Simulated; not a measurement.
**Run report: SiN2H6O, molecular dynamics (part 5 of 5)**

Continued. System: SiN2H6O. Method: RKS revPBE-D4/6-31G*. It belongs to a series of runs on one base structure; here: dynamics from the highest image of the converged band.

Geometry of the input (Å):
```
Si -0.3121  -0.1045  0.3131
H  0.8105  -0.0669  1.5322
N  1.5909  -0.0253  0.3204
H  2.1604  -0.8529  0.1172
H  2.0972  0.8589  0.2121
O  -0.6064  1.2264  -0.7206
H  -1.4188  1.6955  -0.4452
N  -0.5066  -1.6655  -0.4821
H  -1.3303  -2.2071  -0.2113
H  -0.4192  -1.6685  -1.5053
```

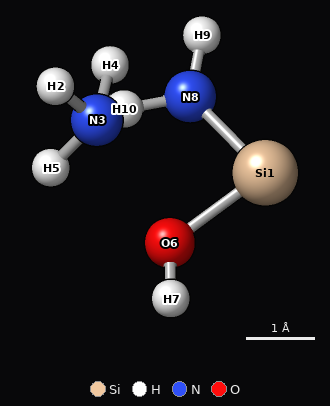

The geometry at step 169 of the log (ball-and-stick view, seen at a tilt; atoms are numbered from 1 in the order of the input).

Trajectory as extended XYZ, continued
```
10
Properties=species:S:1:pos:R:3:forces:R:3 step=136 time_fs=68.0 energy=-12999.19460 temperature=684.9
Si   -0.9488   -0.1294    0.4733    0.5632  -0.3581   0.1024
H     3.0739    0.0803    0.5246    3.8338  -0.1782   0.7518
N     2.1517    0.0780    0.2940   -4.1586  -0.3979  -0.6919
H     1.8364   -0.8206   -0.1244    0.3545   0.5922   0.2879
H     1.9549    0.7946   -0.4029    0.0610   0.0105  -0.1403
O    -0.3573    0.8778   -0.7561   -0.2140   2.3878   0.0460
H    -0.2190    1.7556   -0.3420   -0.1531   0.2643  -0.4033
N    -0.3699   -1.3614   -0.5900   -0.2511  -1.7951  -0.0367
H    -0.3356   -2.3566   -0.3995   -0.3074  -0.3906  -0.1167
H    -0.3182   -1.1292   -1.5887    0.2715  -0.1349   0.2009
10
Properties=species:S:1:pos:R:3:forces:R:3 step=139 time_fs=69.5 energy=-12999.17045 temperature=659.4
Si   -0.9613   -0.1312    0.4745    0.5363  -0.3121   0.0802
H     3.1420    0.1027    0.5708    0.1859  -0.3492  -0.3216
N     2.1672    0.0774    0.2831    0.0452   1.0653   1.8882
H     1.8201   -0.7634   -0.0923   -0.1464  -1.8459  -0.4478
H     1.9578    0.7575   -0.4061   -0.0134   1.1425  -0.9136
O    -0.3545    0.8671   -0.7534   -0.0237   3.5266   0.4146
H    -0.2059    1.7697   -0.3372   -0.3059  -0.6763  -0.8014
N    -0.3731   -1.3510   -0.5914   -0.1937  -2.1005  -0.1221
H    -0.3294   -2.3477   -0.3838   -0.2787  -0.2026  -0.2710
H    -0.2587   -1.1101   -1.5899    0.1943  -0.2477   0.4945
10
Properties=species:S:1:pos:R:3:forces:R:3 step=142 time_fs=71.0 energy=-12998.97031 temperature=470.2
Si   -0.9735   -0.1333    0.4757    0.5451  -0.2500  -0.0106
H     3.2168    0.1176    0.6105   -2.2597  -0.5222  -1.2383
N     2.1826    0.0783    0.2750    2.4449   2.0861   2.8538
H     1.8010   -0.7435   -0.0689   -0.3122  -2.7539  -0.5845
H     1.9609    0.7432   -0.4275    0.1808   1.1930  -0.8285
O    -0.3516    0.8612   -0.7501   -0.0010   3.6714   0.4153
H    -0.1993    1.7708   -0.3488   -0.3173  -0.7370  -0.7724
N    -0.3766   -1.3439   -0.5930   -0.1446  -2.3950  -0.0032
H    -0.3291   -2.3431   -0.3738   -0.2507  -0.0144  -0.3819
H    -0.1950   -1.0963   -1.5809    0.1148  -0.2781   0.5503
10
Properties=species:S:1:pos:R:3:forces:R:3 step=144 time_fs=72.0 energy=-12998.97566 temperature=473.8
Si   -0.9813   -0.1347    0.4765    0.5743  -0.1952  -0.1116
H     3.2428    0.1216    0.6234   -2.6917  -0.5610  -1.4645
N     2.1947    0.0807    0.2719    2.0616   1.5931   1.9920
H     1.7849   -0.7620   -0.0601    0.2393  -1.5912  -0.1015
H     1.9649    0.7480   -0.4519    0.4359   0.5600  -0.2229
O    -0.3498    0.8599   -0.7476   -0.0950   3.1747   0.2232
H    -0.1986    1.7627   -0.3659   -0.2359  -0.2557  -0.5242
N    -0.3790   -1.3412   -0.5941   -0.1377  -2.4905   0.1677
H    -0.3320   -2.3405   -0.3716   -0.2319   0.0110  -0.4061
H    -0.1511   -1.0903   -1.5684    0.0812  -0.2453   0.4479
10
Properties=species:S:1:pos:R:3:forces:R:3 step=147 time_fs=73.5 energy=-12999.05203 temperature=546.7
Si   -0.9928   -0.1371    0.4776    0.6474  -0.0974  -0.3116
H     3.2350    0.1176    0.6169   -1.9340  -0.5093  -1.2559
N     2.2152    0.0860    0.2696    0.0575   0.3194   0.1740
H     1.7671   -0.8131   -0.0473    1.1965   0.6817   0.5703
H     1.9792    0.7629   -0.4903    0.7196  -0.4873   0.7194
O    -0.3471    0.8615   -0.7436   -0.3342   1.8383  -0.1966
H    -0.2014    1.7487   -0.3997   -0.0391   0.9431   0.0206
N    -0.3829   -1.3404   -0.5955   -0.1771  -2.4083   0.4382
H    -0.3405   -2.3368   -0.3754   -0.2032  -0.1346  -0.3603
H    -0.0838   -1.0855   -1.5421    0.0666  -0.1455   0.2021
10
Properties=species:S:1:pos:R:3:forces:R:3 step=150 time_fs=75.0 energy=-12999.07993 temperature=573.6
Si   -1.0037   -0.1395    0.4785    0.7320  -0.0005  -0.5350
H     3.1887    0.1027    0.5845    0.7292  -0.3876  -0.3123
N     2.2356    0.0919    0.2676   -2.8899  -0.5093  -1.2601
H     1.7741   -0.8514   -0.0230    1.5109   1.8646   0.7140
H     2.0086    0.7683   -0.5143    0.6997  -0.9567   1.0697
O    -0.3449    0.8656   -0.7399   -0.4578   1.0066  -0.3358
H    -0.2052    1.7539   -0.4336    0.0371   1.5144   0.3014
N    -0.3871   -1.3432   -0.5962   -0.2274  -2.0998   0.5529
H    -0.3533   -2.3361   -0.3869   -0.1787  -0.3773  -0.2536
H    -0.0150   -1.0839   -1.5113    0.0448  -0.0544   0.0588
10
Properties=species:S:1:pos:R:3:forces:R:3 step=153 time_fs=76.5 energy=-12999.11648 temperature=611.0
Si   -1.0140   -0.1419    0.4790    0.8020   0.0758  -0.7410
H     3.1592    0.0793    0.5457    3.6769  -0.3274   0.7135
N     2.2517    0.0971    0.2638   -5.0985  -0.7165  -1.5040
H     1.8124   -0.8517    0.0159    1.1086   1.7110   0.4224
H     2.0525    0.7543   -0.5166    0.3815  -0.6535   0.5757
O    -0.3432    0.8712   -0.7366   -0.3207   1.6204  -0.0132
H    -0.2087    1.7891   -0.4617   -0.1307   0.5564   0.1085
N    -0.3916   -1.3494   -0.5960   -0.1913  -1.7613   0.4496
H    -0.3699   -2.3433   -0.4039   -0.1636  -0.4692  -0.1558
H     0.0546   -1.0836   -1.4788   -0.0641  -0.0357   0.1442
10
Properties=species:S:1:pos:R:3:forces:R:3 step=156 time_fs=78.0 energy=-12999.31272 temperature=796.0
Si   -1.0238   -0.1442    0.4789    0.8549   0.1336  -0.9217
H     3.2005    0.0491    0.5196    2.1415  -0.1539   0.3236
N     2.2605    0.1012    0.2580   -1.9743  -0.0521   0.8163
H     1.8734   -0.8177    0.0634   -0.0212  -0.0558  -0.2287
H     2.1044    0.7273   -0.5078   -0.0716   0.2728  -0.7145
O    -0.3420    0.8791   -0.7333   -0.1498   2.5369   0.3151
H    -0.2150    1.8357   -0.4876   -0.3191  -0.7529  -0.0969
N    -0.3964   -1.3582   -0.5952   -0.0501  -1.5758   0.2712
H    -0.3901   -2.3601   -0.4243   -0.1525  -0.2712  -0.1033
H     0.1226   -1.0842   -1.4430   -0.2577  -0.0816   0.3389
10
Properties=species:S:1:pos:R:3:forces:R:3 step=158 time_fs=79.0 energy=-12999.30099 temperature=786.2
Si   -1.0299   -0.1457    0.4785    0.8854   0.1689  -1.0378
H     3.2566    0.0268    0.5070   -0.1118   0.1078  -0.2198
N     2.2643    0.1039    0.2546    1.3803   0.9889   2.6115
H     1.9154   -0.7932    0.0932   -0.9291  -1.8588  -0.7006
H     2.1388    0.7112   -0.5086   -0.2707   0.7704  -1.5030
O    -0.3414    0.8862   -0.7309   -0.1163   2.7076   0.4051
H    -0.2227    1.8596   -0.5057   -0.3653  -1.2002  -0.0968
N    -0.3996   -1.3655   -0.5944    0.0526  -1.5249   0.2031
H    -0.4055   -2.3748   -0.4392   -0.1405  -0.0404  -0.0816
H     0.1652   -1.0855   -1.4154   -0.3846  -0.1194   0.4199
10
Properties=species:S:1:pos:R:3:forces:R:3 step=161 time_fs=80.5 energy=-12999.20848 temperature=700.0
Si   -1.0385   -0.1479    0.4771    0.9284   0.2241  -1.2187
H     3.3348   -0.0039    0.4833   -2.0851   0.4473  -0.5647
N     2.2722    0.1094    0.2529    3.7924   1.7810   3.0863
H     1.9607   -0.7923    0.1247   -1.3469  -2.6464  -0.9578
H     2.1856    0.7001   -0.5367   -0.2981   0.4242  -1.3841
O    -0.3405    0.8998   -0.7269   -0.2016   2.0563   0.3781
H    -0.2408    1.8745   -0.5341   -0.3112  -0.9723   0.0864
N    -0.4044   -1.3784   -0.5930    0.1187  -1.4153   0.2422
H    -0.4309   -2.3970   -0.4630   -0.1116   0.2476  -0.0377
H     0.2219   -1.0896   -1.3665   -0.4848  -0.1466   0.3700
10
Properties=species:S:1:pos:R:3:forces:R:3 step=164 time_fs=82.0 energy=-12999.29565 temperature=781.5
Si   -1.0464   -0.1499    0.4748    0.9640   0.2795  -1.4006
H     3.3707   -0.0253    0.4482   -2.3588   0.5826  -0.4633
N     2.2856    0.1173    0.2557    3.2419   0.2639   1.4392
H     1.9791   -0.8424    0.1365   -0.5586  -0.1591  -0.7191
H     2.2260    0.6969   -0.5925   -0.2523  -0.6799  -0.0768
O    -0.3399    0.9161   -0.7223   -0.3787   0.4496   0.2469
H    -0.2654    1.8699   -0.5606   -0.1798   0.2153   0.3862
N    -0.4091   -1.3935   -0.5911    0.0287  -1.1162   0.4274
H    -0.4587   -2.4143   -0.4875   -0.0791   0.2890   0.0310
H     0.2684   -1.0968   -1.3100   -0.4273  -0.1247   0.1290
10
Properties=species:S:1:pos:R:3:forces:R:3 step=167 time_fs=83.5 energy=-12999.28712 temperature=774.5
Si   -1.0535   -0.1517    0.4714    0.9726   0.3232  -1.5450
H     3.3579   -0.0345    0.4035   -1.3206   0.4777  -0.1016
N     2.3039    0.1256    0.2608    1.6322  -1.0965  -0.3124
H     1.9852   -0.8971    0.1329    0.0940   1.9183  -0.4113
H     2.2609    0.6800   -0.6504   -0.3124  -1.2899   1.0116
O    -0.3398    0.9329   -0.7174   -0.4877  -1.0685   0.1733
H    -0.2940    1.8701   -0.5788   -0.1106   1.3409   0.6029
N    -0.4137   -1.4102   -0.5886   -0.1461  -0.5925   0.6510
H    -0.4882   -2.4258   -0.5113   -0.0565   0.0740   0.1058
H     0.3059   -1.1067   -1.2508   -0.2649  -0.0868  -0.1744
10
Properties=species:S:1:pos:R:3:forces:R:3 step=169 time_fs=84.5 energy=-12999.26453 temperature=752.7
Si   -1.0579   -0.1527    0.4685    0.9521   0.3412  -1.5988
H     3.3322   -0.0348    0.3720    0.1538   0.2461   0.2301
N     2.3177    0.1304    0.2641    0.0845  -1.4105  -1.1714
H     1.9894   -0.9133    0.1251    0.2689   2.4353  -0.2025
H     2.2804    0.6541   -0.6784   -0.4004  -1.2598   1.3351
O    -0.3402    0.9435   -0.7140   -0.4805  -1.1887   0.2340
H    -0.3145    1.8845   -0.5841   -0.1290   1.2265   0.6048
N    -0.4168   -1.4219   -0.5864   -0.2280  -0.1842   0.7546
H    -0.5086   -2.4323   -0.5261   -0.0472  -0.1191   0.1439
H     0.3275   -1.1143   -1.2131   -0.1742  -0.0869  -0.3297
10
Properties=species:S:1:pos:R:3:forces:R:3 step=172 time_fs=86.0 energy=-12999.24902 temperature=738.3
Si   -1.0638   -0.1540    0.4631    0.8816   0.3520  -1.6133
H     3.3021   -0.0319    0.3298    2.6614  -0.2134   0.6431
N     2.3381    0.1357    0.2674   -2.2195  -1.2223  -1.6966
H     2.0005   -0.8946    0.1105    0.2189   2.1207   0.1102
H     2.3023    0.5938   -0.6968   -0.5423  -0.6708   1.1387
O    -0.3411    0.9582   -0.7086   -0.4541  -0.1815   0.4243
H    -0.3476    1.9251   -0.5814   -0.1428  -0.0827   0.4587
N    -0.4219   -1.4397   -0.5821   -0.2116   0.3260   0.7903
H    -0.5400   -2.4444   -0.5455   -0.0231  -0.2672   0.1732
H     0.3568   -1.1275   -1.1625   -0.1686  -0.1607  -0.4287
10
Properties=species:S:1:pos:R:3:forces:R:3 step=175 time_fs=87.5 energy=-12999.31252 temperature=797.8
Si   -1.0690   -0.1551    0.4565    0.7855   0.3498  -1.5801
H     3.3246   -0.0328    0.3008    2.4449  -0.2520   0.7119
N     2.3554    0.1392    0.2682   -1.5090  -0.4968  -0.9710
H     2.0157   -0.8325    0.0981   -0.2292   0.4144   0.3370
H     2.3126    0.5199   -0.6921   -0.5923   0.3554   0.1147
O    -0.3428    0.9727   -0.7026   -0.4880   0.7150   0.5782
H    -0.3836    1.9643   -0.5689   -0.0717  -1.2236   0.3169
N    -0.4272   -1.4570   -0.5765   -0.0736   0.5458   0.7203
H    -0.5719   -2.4618   -0.5613    0.0374  -0.1130   0.1848
H     0.3822   -1.1443   -1.1209   -0.3041  -0.2951  -0.4127
10
Properties=species:S:1:pos:R:3:forces:R:3 step=178 time_fs=89.0 energy=-12999.25107 temperature=739.0
Si   -1.0737   -0.1559    0.4487    0.6925   0.3412  -1.5351
H     3.3957   -0.0386    0.2868   -0.1068   0.0669   0.5557
N     2.3707    0.1420    0.2677    1.6520   0.9411   0.3102
H     2.0254   -0.7633    0.0927   -0.9813  -2.2782   0.4057
H     2.3104    0.4534   -0.6853   -0.4652   1.3014  -1.0872
O    -0.3451    0.9880   -0.6959   -0.5282   0.6391   0.6325
H    -0.4212    1.9789   -0.5494    0.0101  -1.3386   0.2706
N    -0.4327   -1.4735   -0.5699    0.0409   0.5307   0.6361
H    -0.6029   -2.4814   -0.5730    0.1178   0.1969   0.2053
H     0.4011   -1.1674   -1.0883   -0.4319  -0.4006  -0.3938
10
Properties=species:S:1:pos:R:3:forces:R:3 step=181 time_fs=90.5 energy=-12999.16056 temperature=653.6
Si   -1.0778   -0.1564    0.4396    0.6150   0.3261  -1.4882
H     3.4661   -0.0432    0.2847   -1.8630   0.2170   0.3177
N     2.3883    0.1462    0.2674    3.1187   1.2285   0.2557
H     2.0152   -0.7398    0.0963   -0.9833  -2.9028   0.6363
H     2.2985    0.4137   -0.6997   -0.1867   1.4958  -1.0327
O    -0.3481    1.0041   -0.6883   -0.4808  -0.4273   0.5513
H    -0.4587    1.9664   -0.5238   -0.0055  -0.4073   0.3583
N    -0.4382   -1.4891   -0.5623    0.0485   0.5002   0.5995
H    -0.6314   -2.4970   -0.5803    0.1574   0.3759   0.2415
H     0.4109   -1.1990   -1.0642   -0.4204  -0.4061  -0.4394
10
Properties=species:S:1:pos:R:3:forces:R:3 step=183 time_fs=91.5 energy=-12999.21849 temperature=707.7
Si   -1.0802   -0.1567    0.4329    0.5696   0.3086  -1.4477
H     3.4930   -0.0439    0.2874   -2.2399   0.2019   0.1602
N     2.4026    0.1500    0.2674    2.5332   0.1159  -0.6626
H     1.9966   -0.7580    0.1059   -0.2518  -1.4856   0.8988
H     2.2880    0.4050   -0.7219    0.0397   1.2064  -0.2223
O    -0.3504    1.0145   -0.6828   -0.3775  -1.3952   0.4194
H    -0.4837    1.9518   -0.5026   -0.0919   0.5058   0.4839
N    -0.4417   -1.4991   -0.5567    0.0114   0.5549   0.6024
H    -0.6486   -2.5031   -0.5824    0.1349   0.3377   0.2689
H     0.4124   -1.2249   -1.0534   -0.3276  -0.3506  -0.5010
10
Properties=species:S:1:pos:R:3:forces:R:3 step=186 time_fs=93.0 energy=-12999.28423 temperature=771.6
Si   -1.0836   -0.1568    0.4220    0.4994   0.2652  -1.3523
H     3.4943   -0.0416    0.2940   -1.7283   0.0577  -0.0191
N     2.4270    0.1556    0.2665    0.5500  -1.4848  -1.8772
H     1.9667   -0.8069    0.1368    0.9098   0.8647   0.9933
H     2.2735    0.4122   -0.7562    0.3396   0.5932   1.0721
O    -0.3544    1.0286   -0.6742   -0.2502  -2.0834   0.2734
H    -0.5232    1.9406   -0.4618   -0.1873   1.1698   0.5841
N    -0.4471   -1.5134   -0.5475   -0.0119   0.7605   0.6020
H    -0.6722   -2.5068   -0.5805    0.0252   0.0767   0.3069
H     0.4092   -1.2697   -1.0463   -0.1463  -0.2196  -0.5831
10
Properties=species:S:1:pos:R:3:forces:R:3 step=189 time_fs=94.5 energy=-12999.31384 temperature=800.3
Si   -1.0865   -0.1567    0.4100    0.4149   0.2005  -1.2046
H     3.4606   -0.0383    0.3003    0.1461  -0.2488  -0.0765
N     2.4522    0.1590    0.2627   -2.0014  -1.8964  -2.1312
H     1.9554   -0.8392    0.1884    1.4146   2.0413   0.7121
H     2.2660    0.4324   -0.7687    0.4880   0.1213   1.6516
O    -0.3587    1.0400   -0.6651   -0.3864  -1.1645   0.4437
H    -0.5662    1.9519   -0.4091    0.0031   0.2903   0.3178
N    -0.4524   -1.5264   -0.5374    0.1136   0.9624   0.5080
H    -0.6953   -2.5089   -0.5721   -0.1189  -0.2090   0.3416
H     0.4026   -1.3193   -1.0516   -0.0736  -0.0969  -0.5625
10
Properties=species:S:1:pos:R:3:forces:R:3 step=192 time_fs=96.0 energy=-12999.36002 temperature=846.1
Si   -1.0891   -0.1565    0.3971    0.3143   0.1164  -1.0197
H     3.4310   -0.0404    0.3052    2.4265  -0.5607  -0.0160
N     2.4744    0.1596    0.2557   -4.0530  -1.4598  -1.4127
H     1.9734   -0.8292    0.2551    1.2304   2.0903   0.2888
H     2.2687    0.4556   -0.7472    0.4089  -0.0657   1.2701
O    -0.3635    1.0498   -0.6554   -0.6436   0.1004   0.7672
H    -0.6089    1.9691   -0.3499    0.3392  -0.8872  -0.1323
N    -0.4576   -1.5381   -0.5265    0.3668   0.9083   0.2701
H    -0.7209   -2.5150   -0.5563   -0.1979  -0.2280   0.3781
H     0.3941   -1.3710   -1.0687   -0.1914  -0.0140  -0.3938
10
Properties=species:S:1:pos:R:3:forces:R:3 step=194 time_fs=97.0 energy=-12999.46587 temperature=947.2
Si   -1.0907   -0.1563    0.3881    0.2429   0.0489  -0.8885
H     3.4367   -0.0480    0.3082    2.5902  -0.4595  -0.0200
N     2.4859    0.1587    0.2498   -3.4948  -0.9846  -0.3263
H     2.0003   -0.7977    0.3037    0.6945   1.4270   0.0305
H     2.2755    0.4706   -0.7171    0.1982   0.0128   0.4239
O    -0.3672    1.0564   -0.6484   -0.7345   0.5374   0.8980
H    -0.6338    1.9716   -0.3113    0.4911  -1.2444  -0.3516
N    -0.4608   -1.5450   -0.5190    0.5245   0.6896   0.0642
H    -0.7402   -2.5218   -0.5412   -0.1860  -0.0577   0.3996
H     0.3863   -1.4058   -1.0851   -0.3261   0.0304  -0.2298
10
Properties=species:S:1:pos:R:3:forces:R:3 step=197 time_fs=98.5 energy=-12999.55623 temperature=1032.1
Si   -1.0930   -0.1560    0.3740    0.1376  -0.0728  -0.6920
H     3.4869   -0.0662    0.3118    0.5484   0.1766  -0.2142
N     2.4993    0.1563    0.2408    0.4441   0.2360   1.6656
H     2.0502   -0.7294    0.3767   -0.7554  -0.7978  -0.0565
H     2.2882    0.4941   -0.6683   -0.2813   0.3698  -1.3198
O    -0.3736    1.0668   -0.6368   -0.6470   0.4041   0.8272
H    -0.6623    1.9536   -0.2599    0.4985  -0.9606  -0.4099
N    -0.4648   -1.5546   -0.5077    0.6326   0.2500  -0.2078
H    -0.7723   -2.5323   -0.5115   -0.1001   0.2955   0.4109
H     0.3685   -1.4573   -1.1134   -0.4772   0.0992  -0.0034
10
Properties=species:S:1:pos:R:3:forces:R:3 step=200 time_fs=100.0 energy=-12999.41028 temperature=895.5
Si   -1.0952   -0.1557    0.3593    0.0367  -0.2194  -0.4964
H     3.5495   -0.0809    0.3108   -1.3615   0.6610  -0.4316
N     2.5132    0.1542    0.2342    3.7679   1.5826   2.1390
H     2.0841   -0.6780    0.4494   -1.9315  -2.6339   0.1931
H     2.2953    0.5250   -0.6458   -0.5397   0.3646  -1.8521
O    -0.3808    1.0776   -0.6242   -0.2745  -0.5052   0.3700
H    -0.6806    1.9163   -0.2167    0.2186   0.1354  -0.0812
N    -0.4679   -1.5638   -0.4967    0.5572  -0.0515  -0.3313
H    -0.8065   -2.5366   -0.4730   -0.0119   0.5003   0.3858
H     0.3407   -1.5066   -1.1419   -0.4614   0.1661   0.1047
```

Summary

```tsv
quantity	value
outcome	finished
mean temperature over the second half	792 K
trajectory	200 steps, 100 fs
ensemble	nve
temperature in the input	100.0 K
time step	0.5 fs
potential energy (last step)	−12999.4103 eV
mean-field energy (last step)	−12998.9388 eV
largest force (length of the vector) (last step)	4.613 eV/Å
hardware	1 thread of Arm Neoverse V2, 24 GiB of memory available, shared host
wall time	6.6 min
peak memory	0.11 GiB
```

So short a trajectory is not equilibrated.
